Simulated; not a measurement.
**GaCuSe2: how the settings move a single-point run**

How sensitive is a single-point run of GaCuSe2 to its settings? A reference run comes first, then four runs with altered input. The cell is built on a prototype (ordering on rocksalt) and needn't be the phase found in nature.

Program: an electronic-structure code. Level of theory: reference: DFT, HSE06, plane waves, PAW. These are calculated values, not measurements.

6 further runs of the same task are left out: 2 for a known fault of the program, 4 that didn't finish.

**1. The structure to begin with**

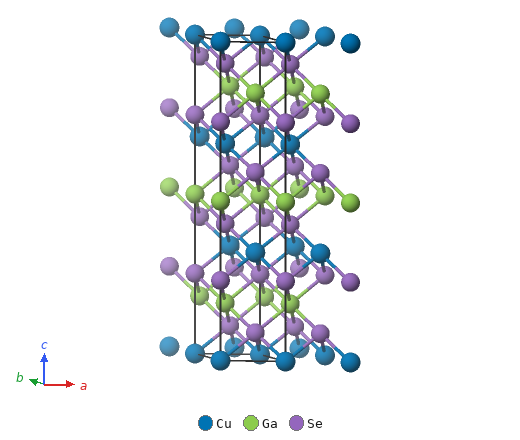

The starting structure, seen slightly off an axis (copper blue, gallium green, selenium purple). 2×2×1 cells are drawn. Atoms on the faces are drawn again on the opposite ones. The cell drawn here is the conventional one.

Coordinates:

```xyz
4
Lattice="1.8586 1.0731 6.0736 -1.8586 1.0731 6.0736 0.0000 -2.1461 6.0736" Properties=species:S:1:pos:R:3 pbc="T T T"
Cu    1.8586    1.0731    6.0736
Ga    0.0000    0.0000    9.1104
Se    0.0000    0.0000    4.5799
Se    0.0000    0.0000   13.6410
```

**2. Reference**

Contents of input.yaml:

```yaml
crystal:
  lattice:
    - [1.858613338, 1.0730709111, 6.0736082042]
    - [-1.858613338, 1.0730709111, 6.0736082042]
    - [0.0, -2.1461418219, 6.0736082042]
  atoms:
    - { symbol: Cu, position: [1.0, 0.0, 0.0] }
    - { symbol: Ga, position: [0.5, 0.5, 0.5] }
    - { symbol: Se, position: [0.2513530216, 0.2513530216, 0.2513530216] }
    - { symbol: Se, position: [0.7486469784, 0.7486469784, 0.7486469784] }
kpoints:
  mp_grid: { grid: [4, 4, 4] }
hamiltonian:
  xc: hse06
scf:
  occupations: { method: fermi_dirac, width: 0.02 }
  n_extra_bands: 5
output:
  forces: true
  stress: true
  eigenvalues: true
  write_density: true
  write_potential: true
  elf: true
  volumetric_format: npy
```

Started as:

```console
dft run input.yaml --threads 4 --pin off --max-ram 3686MiB --backend cpu --events-out ev --progress --plain --runs-dir out
```

Output, shortened:

```text
Warning: output.stress: scf.convergence.dr2_threshold = 1e-7 eV (the SCF's general default) is looser than the 4e-10 eV advised for a printed stress (1e-10 eV for each atom of the cell: 4). What an SCF threshold leaves in a stress goes as its square root, and in the free energy as the [...]
Warning: output.stress: scf.exx.energy_threshold = 1e-6 eV is looser than the 4e-8 eV advised for a stress under a hybrid functional (1e-8 eV for each atom of the cell: 4). Every SCF of the exchange loop can meet its threshold on dr2 while the loop round them stops early: no threshold on [...]
Warning: RAYON_NUM_THREADS=4 ignored (pool sized by the plan → 4); use --threads N
[...]
scf.n_extra_bands = 5 over 32 filled bands (N_el = 64.0): the run solves 37 bands
[...]
Pseudopotentials: kind: paw
Pseudopotential: Cu, paw, valence charge 19, recommended cutoff 420 eV (normal), Cu.paw
Pseudopotential: Ga, paw, valence charge 13, recommended cutoff 420 eV (normal), Ga.paw
Pseudopotential: Se, paw, valence charge 16, recommended cutoff 420 eV (normal), Se.paw
Functional definition: HSE06
[...]
Crystal: 4 atoms, lattice volume = 72.680 Å³
Basis set: ecut = 420 eV, 1443 PW (Γ), FFT grids on a1−a2, a2, −a2+a3, exchange–correlation on 50×90×50 points (8 copies of the dense FFT grid, shifted against one another)
Bands: 37, of which v1, the nominal top of the filled ones, is band 32 counted from 1 (31 counted from 0)
Symmetry: 12 space group operations
Space group: R-3m (ITA 166), of the structure as read, at distance tolerance 4.2e-5 Å
k-points: 13 of 64
[...]
SCF iter   1: F=—  HF=-21347.200165 eV  |F-HF|=—  |Δ(HF+E_count)|=         —  Δρ=2.41e-3  dr2=4.88e-3  ethr=1.77e-3  ⟨swp⟩=6.4  Hψ=1836  notcnv=0
[...]
Frozen-core exchange: fock
[...]
SCF 2 stopped early in 9 iterations: F = -21349.800431 eV  dr2 = 7.35e-6
[...]
hybrid outer 1: dexx = +3.286e-2 eV, tail = 3.32e-4 eV
[...]
Frozen-core exchange: fock
[...]
hybrid outer 2: dexx = +2.546e-6 eV, tail = 1.22e-7 eV, Δε = 7.84e-3 eV (about 2.67e-4 eV left of the loop's levels), ΔF = 1.09e-2 eV/Å (tail 1.76e-3)
[...]
Frozen-core exchange: fock
[...]
SCF iter   3: F=-21349.800470 eV  HF=-21349.800470 eV  |F-HF|=1.02e-9  |Δ(HF+E_count)|=  9.86e-10  Δρ=1.63e-6  dr2=1.76e-9  ethr=5.17e-12  ⟨swp⟩=3.3  Hψ=986  notcnv=0  defer=4
[...]
hybrid outer 3: dexx = +4.585e-9 eV, tail = 3.96e-9 eV, Δε = 2.78e-4 eV (about 7.80e-5 eV left of the loop's levels), ΔF = 1.23e-4 eV/Å (tail 5.57e-4)
hybrid SCF converged: 3 outer / 20 inner (+12 warm-up), last move |dexx| = 4.58e-9 eV, tail = 3.96e-9 eV
Stability not checked: this state was not tested for a lower state beside it, because the functional holds exact exchange (a hybrid, or Hartree-Fock), whose exchange loop this test does not read (fock_operator; see scf.lower_state_search)
Free energy (F): -21349.800470 eV
Frozen-core exchange: fock
[...]
E sigma→0 (E₀):  -21349.798956 eV
Entropy (-TS):   -0.003029 eV (-0.757 meV/atom)
Fermi energy:    10.751732 eV
[...]
--- Forces (eV/Å), atoms counted from 1 ---
  atom   1  Cu     0.00000000    -0.00000000     0.00000000
  atom   2  Ga    -0.00000000     0.00000000    -0.00000000
  atom   3  Se     0.00000000    -0.00000000    -0.33312516
  atom   4  Se     0.00000000     0.00000000     0.33312516
[...]
--- Stress (GPa, compression-positive) ---
        0.769036       0.000000       0.000000
        0.000000       0.769036      -0.000000
       -0.000000      -0.000000       0.019671
  P = ⅓ Tr σ = 0.5192 GPa (5.192 kbar)
--- Band table (eV; the first three rows and the last of 13) ---
[...]
```

Wall time 16 s (4 threads of an x86-64 CPU, shared host); peak memory 1.6 GiB.

**3. Changed: mp_grid.grid [6, 6, 6], xc r2scan**

Changes to input.yaml since step 2:

```diff
@@ -11,5 +11,5 @@
 kpoints:
-  mp_grid: { grid: [4, 4, 4] }
+  mp_grid: { grid: [6, 6, 6] }
 hamiltonian:
-  xc: hse06
+  xc: r2scan
 scf:
@@ -21,5 +21 @@
   eigenvalues: true
-  write_density: true
-  write_potential: true
-  elf: true
-  volumetric_format: npy
```

Started as:

```console
dft run input.yaml --threads 4 --pin off --max-ram 3686MiB --backend cpu --events-out ev --progress --plain --runs-dir out
```

Output, shortened:

```text
Warning: RAYON_NUM_THREADS=4 ignored (pool sized by the plan → 4); use --threads N
[...]
scf.n_extra_bands = 5 over 32 filled bands (N_el = 64.0): the run solves 37 bands
[...]
Pseudopotentials: kind: paw
Pseudopotential: Cu, paw, valence charge 19, recommended cutoff 500 eV (meta_gga), Cu.paw
Pseudopotential: Ga, paw, valence charge 13, recommended cutoff 500 eV (meta_gga), Ga.paw
Pseudopotential: Se, paw, valence charge 16, recommended cutoff 500 eV (meta_gga), Se.paw
Functional definition: r2SCAN
[...]
Crystal: 4 atoms, lattice volume = 72.680 Å³
Basis set: ecut = 500 eV, 1853 PW (Γ), FFT grids on a1−a3, a2−a3, a3, exchange–correlation on 120×120×192 points (64 copies of the dense FFT grid, shifted against one another)
Bands: 37, of which v1, the nominal top of the filled ones, is band 32 counted from 1 (31 counted from 0)
Symmetry: 12 space group operations
[...]
SCF iter   1: F=—  HF=-21378.989969 eV  |F-HF|=—  |Δ(HF+E_count)|=         —  Δρ=2.63e-2  dr2=3.27e-1  dr2_τ=5.67e-3  ethr=1.77e-3  ⟨swp⟩=5.1  Hψ=3947  notcnv=0
[...]
SCF iter   9: F=-21378.985830 eV  HF=-21378.985830 eV  |F-HF|=1.71e-9  |Δ(HF+E_count)|=   4.45e-7  Δρ=6.82e-6  dr2=4.37e-8  dr2_τ=6.71e-10  ethr=1.56e-10  ⟨swp⟩=6.0  Hψ=5086  notcnv=0
[...]
SCF converged after 9 iterations
Free energy (F): -21378.985830 eV
[...]
E sigma→0 (E₀):  -21378.984060 eV
Entropy (-TS):   -0.003541 eV (-0.885 meV/atom)
Fermi energy:    11.067581 eV
[...]
--- Forces (eV/Å), atoms counted from 1 ---
  atom   1  Cu     0.00000000    -0.00000000     0.00000000
  atom   2  Ga     0.00000000     0.00000000     0.00000000
  atom   3  Se     0.00000000    -0.00000000    -0.02163625
  atom   4  Se     0.00000000     0.00000000     0.02163625
[...]
--- Stress (GPa, compression-positive) ---
        0.108565       0.000000       0.000000
        0.000000       0.108565      -0.000000
        0.000000      -0.000000      -0.313622
  P = ⅓ Tr σ = -0.0322 GPa (-0.322 kbar)
--- Band table (eV; the first three rows and the last of 32) ---
[...]
```

Run time: 2 s. Hardware: 4 threads of an x86-64 CPU, shared host; peak memory 0.72 GiB.

After a change of functional the difference of the totals has no physical meaning; the pressure goes from 0.5 to 0.0 GPa and the largest force goes from 0.33 to 0.02 eV/Å. The k-point mesh changed too.

**4. Variant: exchange pbe, correlation pbe, coeff 0.05, omega 0.1**

Changes to input.yaml since step 2:

```diff
@@ -13,3 +13,3 @@
 hamiltonian:
-  xc: hse06
+  xc: { exchange: pbe, correlation: pbe, exx: { coeff: 0.05, omega: 0.1 } }
 scf:
@@ -21,5 +21 @@
   eigenvalues: true
-  write_density: true
-  write_potential: true
-  elf: true
-  volumetric_format: npy
```

Started as:

```console
dft run input.yaml --threads 4 --pin off --max-ram 3686MiB --backend cpu --events-out ev --progress --plain --runs-dir out
```

Output, shortened:

```text
Warning: output.stress: scf.convergence.dr2_threshold = 1e-7 eV (the SCF's general default) is looser than the 4e-10 eV advised for a printed stress (1e-10 eV for each atom of the cell: 4). What an SCF threshold leaves in a stress goes as its square root, and in the free energy as the [...]
Warning: output.stress: scf.exx.energy_threshold = 1e-6 eV is looser than the 4e-8 eV advised for a stress under a hybrid functional (1e-8 eV for each atom of the cell: 4). Every SCF of the exchange loop can meet its threshold on dr2 while the loop round them stops early: no threshold on [...]
Warning: RAYON_NUM_THREADS=4 ignored (pool sized by the plan → 4); use --threads N
[...]
scf.n_extra_bands = 5 over 32 filled bands (N_el = 64.0): the run solves 37 bands
[...]
Pseudopotentials: kind: paw
Pseudopotential: Cu, paw, valence charge 19, recommended cutoff 420 eV (normal), Cu.paw
Pseudopotential: Ga, paw, valence charge 13, recommended cutoff 420 eV (normal), Ga.paw
Pseudopotential: Se, paw, valence charge 16, recommended cutoff 420 eV (normal), Se.paw
Functional definition: unnamed
[...]
Crystal: 4 atoms, lattice volume = 72.680 Å³
[...]
SCF iter   4: F=-21347.674274 eV  HF=-21347.674274 eV  |F-HF|=2.73e-10  |Δ(HF+E_count)|=   1.44e-9  Δρ=9.95e-7  dr2=8.45e-10  ethr=1.63e-11  ⟨swp⟩=3.4  Hψ=1014  notcnv=0  defer=2
[...]
hybrid outer 2: dexx = +2.182e-9 eV, tail = 2.13e-9 eV, Δε = 7.08e-4 eV (about 4.95e-5 eV left of the loop's levels), ΔF = 7.41e-4 eV/Å (tail 3.51e-4)
hybrid SCF converged: 2 outer / 12 inner (+12 warm-up), last move |dexx| = 2.18e-9 eV, tail = 2.13e-9 eV
Stability not checked: this state was not tested for a lower state beside it, because the functional holds exact exchange (a hybrid, or Hartree-Fock), whose exchange loop this test does not read (fock_operator; see scf.lower_state_search)
Free energy (F): -21347.674274 eV
Frozen-core exchange: fock
[...]
E sigma→0 (E₀):  -21347.672409 eV
Entropy (-TS):   -0.003728 eV (-0.932 meV/atom)
Fermi energy:    11.213399 eV
[...]
--- Forces (eV/Å), atoms counted from 1 ---
  atom   1  Cu    -0.00000000    -0.00000000     0.00000000
  atom   2  Ga    -0.00000000     0.00000000     0.00000000
  atom   3  Se    -0.00000000    -0.00000000    -0.02303588
  atom   4  Se     0.00000000     0.00000000     0.02303588
[...]
--- Stress (GPa, compression-positive) ---
        2.365115       0.000000       0.000000
        0.000000       2.365115      -0.000000
        0.000000      -0.000000       1.639861
  P = ⅓ Tr σ = 2.1234 GPa (21.234 kbar)
--- Band table (eV; the first three rows and the last of 13) ---
[...]
```

It took 13 s on 4 threads, shared host; peak memory 1.6 GiB.

After a change of functional the difference of the totals has no physical meaning; the pressure goes from 0.5 to 2.1 GPa and the largest force goes from 0.33 to 0.02 eV/Å. At this fixed cell a higher pressure means that this functional prefers a larger volume than the reference.

**5. Changed: exchange pbe, correlation pbe, coeff 0.05, omega 0.5**

Changes to input.yaml since step 2:

```diff
@@ -13,3 +13,3 @@
 hamiltonian:
-  xc: hse06
+  xc: { exchange: pbe, correlation: pbe, exx: { coeff: 0.05, omega: 0.5 } }
 scf:
@@ -21,5 +21 @@
   eigenvalues: true
-  write_density: true
-  write_potential: true
-  elf: true
-  volumetric_format: npy
```

Started as:

```console
dft run input.yaml --threads 4 --pin off --max-ram 3686MiB --backend cpu --events-out ev --progress --plain --runs-dir out
```

Output, shortened:

```text
Warning: output.stress: scf.convergence.dr2_threshold = 1e-7 eV (the SCF's general default) is looser than the 4e-10 eV advised for a printed stress (1e-10 eV for each atom of the cell: 4). What an SCF threshold leaves in a stress goes as its square root, and in the free energy as the [...]
Warning: output.stress: scf.exx.energy_threshold = 1e-6 eV is looser than the 4e-8 eV advised for a stress under a hybrid functional (1e-8 eV for each atom of the cell: 4). Every SCF of the exchange loop can meet its threshold on dr2 while the loop round them stops early: no threshold on [...]
Warning: RAYON_NUM_THREADS=4 ignored (pool sized by the plan → 4); use --threads N
[...]
scf.n_extra_bands = 5 over 32 filled bands (N_el = 64.0): the run solves 37 bands
[...]
Pseudopotentials: kind: paw
Pseudopotential: Cu, paw, valence charge 19, recommended cutoff 420 eV (normal), Cu.paw
Pseudopotential: Ga, paw, valence charge 13, recommended cutoff 420 eV (normal), Ga.paw
Pseudopotential: Se, paw, valence charge 16, recommended cutoff 420 eV (normal), Se.paw
Functional definition: unnamed
[...]
Crystal: 4 atoms, lattice volume = 72.680 Å³
[...]
hybrid outer 2: dexx = +4.206e-10 eV, tail = 1.60e-10 eV, Δε = 2.25e-4 eV (about 7.91e-6 eV left of the loop's levels), ΔF = 1.74e-4 eV/Å (tail 3.11e-5)
hybrid SCF converged: 2 outer / 14 inner (+12 warm-up), last move |dexx| = 4.21e-10 eV, tail = 1.60e-10 eV
Stability not checked: this state was not tested for a lower state beside it, because the functional holds exact exchange (a hybrid, or Hartree-Fock), whose exchange loop this test does not read (fock_operator; see scf.lower_state_search)
Free energy (F): -21347.643261 eV
Frozen-core exchange: fock
[...]
E sigma→0 (E₀):  -21347.641200 eV
Entropy (-TS):   -0.004122 eV (-1.030 meV/atom)
Fermi energy:    11.264862 eV
[...]
--- Forces (eV/Å), atoms counted from 1 ---
  atom   1  Cu    -0.00000000     0.00000000    -0.00000000
  atom   2  Ga     0.00000000    -0.00000000     0.00000000
  atom   3  Se     0.00000000     0.00000000     0.00195282
  atom   4  Se     0.00000000    -0.00000000    -0.00195282
[...]
--- Stress (GPa, compression-positive) ---
        2.644541       0.000000      -0.000000
        0.000000       2.644541      -0.000000
        0.000000      -0.000000       1.921928
  P = ⅓ Tr σ = 2.4037 GPa (24.037 kbar)
--- Band table (eV; the first three rows and the last of 13) ---
[...]
```

It took 13 s on 4 threads of an x86-64 CPU, shared host; peak memory 1.6 GiB.

Total energies don't compare across a change of functional; the pressure goes from 0.5 to 2.4 GPa and the largest force goes from 0.33 to 0.00 eV/Å. At this fixed cell a higher pressure means that this functional prefers a larger volume than the reference.

**6. Changed: occupations.method cold, occupations.width 0.5**

Changes to input.yaml since step 2:

```diff
@@ -15,3 +15,3 @@
 scf:
-  occupations: { method: fermi_dirac, width: 0.02 }
+  occupations: { method: cold, width: 0.5 }
   n_extra_bands: 5
@@ -21,5 +21 @@
   eigenvalues: true
-  write_density: true
-  write_potential: true
-  elf: true
-  volumetric_format: npy
```

Started as:

```console
dft run input.yaml --threads 4 --pin off --max-ram 3686MiB --backend cpu --events-out ev --progress --plain --runs-dir out
```

Output, shortened:

```text
Warning: output.stress: scf.convergence.dr2_threshold = 1e-7 eV (the SCF's general default) is looser than the 4e-10 eV advised for a printed stress (1e-10 eV for each atom of the cell: 4). What an SCF threshold leaves in a stress goes as its square root, and in the free energy as the [...]
Warning: output.stress: scf.exx.energy_threshold = 1e-6 eV is looser than the 4e-8 eV advised for a stress under a hybrid functional (1e-8 eV for each atom of the cell: 4). Every SCF of the exchange loop can meet its threshold on dr2 while the loop round them stops early: no threshold on [...]
Warning: RAYON_NUM_THREADS=4 ignored (pool sized by the plan → 4); use --threads N
[...]
scf.n_extra_bands = 5 over 32 filled bands (N_el = 64.0): the run solves 37 bands
[...]
Pseudopotentials: kind: paw
Pseudopotential: Cu, paw, valence charge 19, recommended cutoff 420 eV (normal), Cu.paw
Pseudopotential: Ga, paw, valence charge 13, recommended cutoff 420 eV (normal), Ga.paw
Pseudopotential: Se, paw, valence charge 16, recommended cutoff 420 eV (normal), Se.paw
Functional definition: HSE06
[...]
Crystal: 4 atoms, lattice volume = 72.680 Å³
[...]
hybrid SCF converged: 3 outer / 24 inner (+11 warm-up), last move |dexx| = 5.90e-9 eV, tail = 2.42e-10 eV
Stability not checked: this state was not tested for a lower state beside it, because the functional holds exact exchange (a hybrid, or Hartree-Fock), whose exchange loop this test does not read (fock_operator; see scf.lower_state_search)
Free energy (F): -21349.786858 eV
Frozen-core exchange: fock
[...]
E sigma→0 (E₀):  -21349.799215 eV
Entropy (-TS):   0.037071 eV (9.268 meV/atom)
Fermi energy:    10.841178 eV
Step filling:    the computed levels leave a gap of 0.0468 eV = 0.1 smearing widths at the electron count; against every level under it full and every level over it empty, smearing changes F+E_penalty+E_count by +10.638 meV and its σ→0 estimate by -1.719 meV
[...]
--- Forces (eV/Å), atoms counted from 1 ---
  atom   1  Cu    -0.00000000     0.00000000    -0.00000000
  atom   2  Ga    -0.00000000     0.00000000     0.00000000
  atom   3  Se    -0.00000000    -0.00000000    -0.35212107
  atom   4  Se     0.00000000     0.00000000     0.35212107
[...]
--- Stress (GPa, compression-positive) ---
        0.575559       0.000000       0.000000
        0.000000       0.575559      -0.000000
        0.000000      -0.000000       0.212173
  P = ⅓ Tr σ = 0.4544 GPa (4.544 kbar)
--- Band table (eV; the first three rows and the last of 13) ---
[...]
```

Run time: 14 s. Hardware: 4 threads of an x86-64 CPU, shared host; peak memory 1.6 GiB.

Changing the smearing hardly moves the energy: -0.1 meV/atom.

**7. Side by side**

```csv
run,ending,energy change,pressure (GPa),gap (eV),force (eV/Å),cycles,time
reference,converged,0,0.5,0.00,0.33,32,16 s
"1: mp_grid.grid [6, 6, 6], xc r2scan",converged,not comparable,0.0,0.00,0.02,9,2 s
"2: exchange pbe, correlation pbe, coeff 0.05, omega 0.1",converged,not comparable,2.1,0.00,0.02,24,13 s
"3: exchange pbe, correlation pbe, coeff 0.05, omega 0.5",converged,not comparable,2.4,0.00,0.00,26,13 s
"4: occupations.method cold, occupations.width 0.5",converged,-0.1 meV/atom (σ→0),0.5,0.00,0.35,35,14 s
```

Times don't compare one to one where runs were asked for different outputs or read a saved state (see the inputs); cycles may leave out searches for a lower state.

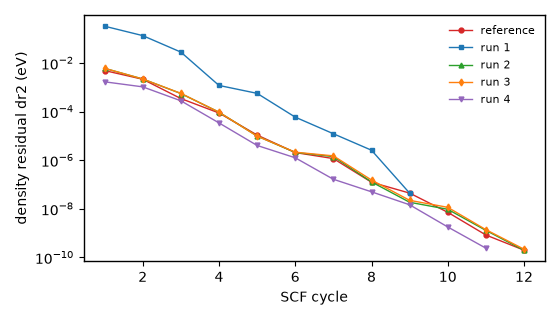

Residual by cycle in the longest SCF loop of each run; runs are numbered as in the table.

What this shows: «occupations.method cold, occupations.width 0.5» moves the energy by -0.1 meV/atom.
